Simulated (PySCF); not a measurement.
**C₂H₁₁AlO₄Si₃: density, localisation and related maps**

Input

```
{"job": {"kind": "nmr", "xc": "PBE0", "basis": "pcSseg-1"}, "charge": 0, "multiplicity": 1}
O     -0.065423     0.070155    -2.240061
Si    -1.379290     1.076699    -2.352245
O     -2.593662     0.427338    -1.420661
Si    -2.681972    -0.981439    -0.540890
O     -1.216093    -1.746760    -0.670604
Si     0.236285    -1.310700    -1.359283
O      1.339206    -1.006932    -0.203163
Al     1.575876     0.013182     1.171205
C      0.076041     1.167605     1.646481
C      3.290709    -0.119731     2.077963
H     -1.023588     2.420452    -1.822724
H     -1.825644     1.161387    -3.766916
H     -2.953734    -0.651657     0.883458
H     -3.748648    -1.851817    -1.099599
H      0.701173    -2.383953    -2.257036
H      0.306961     1.877647     2.455707
H     -0.786478     0.562085     1.976012
H     -0.271515     1.752827     0.777696
H      3.354757     0.531950     2.963438
H      4.117211     0.152019     1.399766
H      3.485624    -1.154973     2.404938
```

Run with:

```sh
OMP_NUM_THREADS=1 python cluster_run.py task.json out
```

Geometry: PBE0-D3(BJ)/def2-SVP.

These are results of PBE0/pcSseg-1, SCF density, gas phase, non-relativistic (PySCF), not measurements.

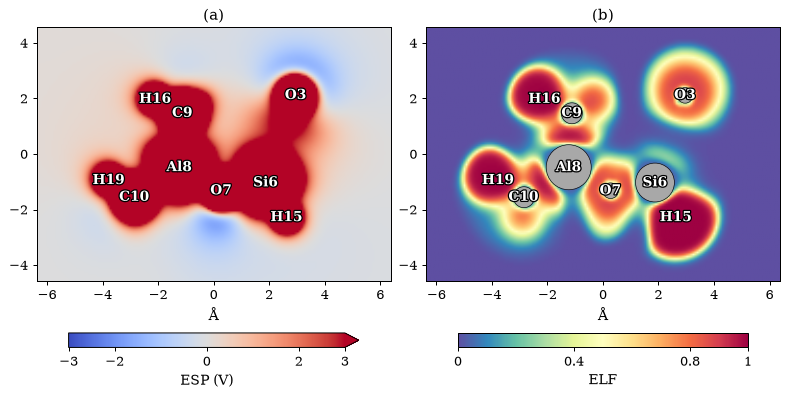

Figure 1. (a) molecular electrostatic potential; (b) ELF on the plane of atoms O7, Si6 and H15. Grey discs cover the atomic cores in the ELF map.

**Read the bonding off the picture.**

- The section cuts through O, Si, Al, C and H sites.
- Si–O (1.63 Å): the ELF peaks at about 0.85 between the atoms (a short, strongly polar bond).
- Al–O (1.73 Å): the ELF peaks at about 0.85 in the valence shell of O, 0.6 Å from its nucleus, and is about 0.45 at the midpoint.
- C–Al (1.94 Å): the ELF peaks at about 0.95 between the atoms, as expected for a polar covalent bond.
- C–H (1.10 Å): the ELF climbs to about 1 towards the hydrogen, as it does in any bond to H (a covalent bond by its length).
- Si–H (1.47 Å): the ELF climbs to about 1 towards the hydrogen.
- The ELF also peaks beside O7 and O3, away from the bonds: lone-pair regions.
- In this plane, outside the dense part of the molecule, the potential is most negative (−1.7 V) near O7.

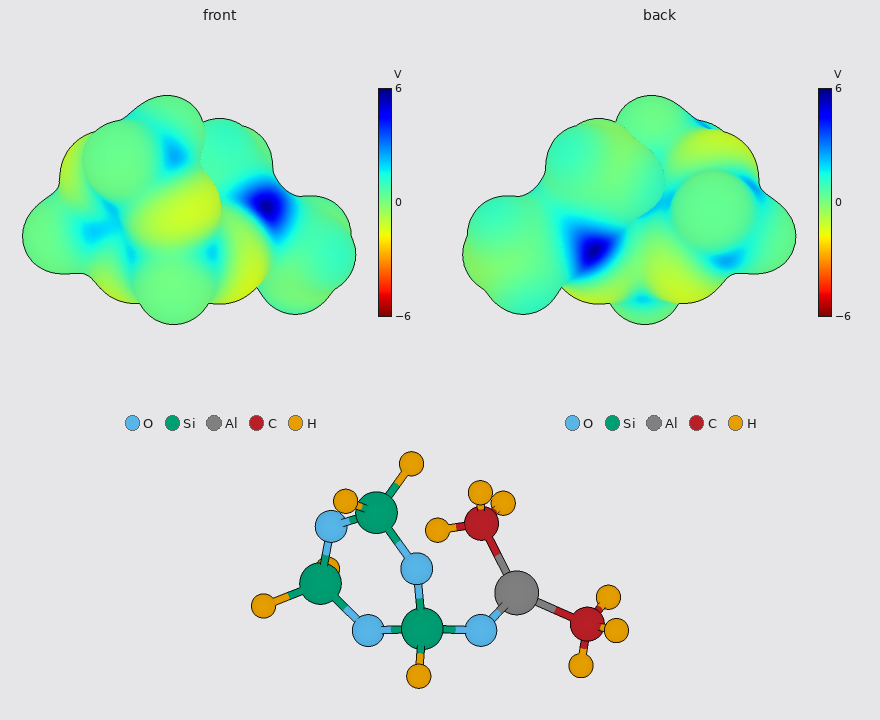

Figure 2. The molecular electrostatic potential painted on the density surface at 0.004 e/bohr³, seen from the front and from behind; the colour scale runs from red (negative) to blue (positive). The bare structure is drawn below in the same view.

**Which sites attract a positive test charge, and which a negative one?**

A positive charge is drawn to the negative regions and a negative charge to the positive ones. The most negative region (about −1.3 V, or −30 kcal/mol for a unit charge) lies over O7, the most positive (about +4.9 V, or +113 kcal/mol for a unit charge) over Al8. O7 is a likely acceptor of a hydrogen bond.

**What dipole moment does the calculation give?**

Its dipole moment is 1.45 D.

Time and hardware: the PBE0/pcSseg-1 NMR shielding run behind this (21 atoms in its input) took 2.5 min on one thread of Arm Neoverse N1, with a peak memory of 1.7 GiB. The host was shared with other jobs.
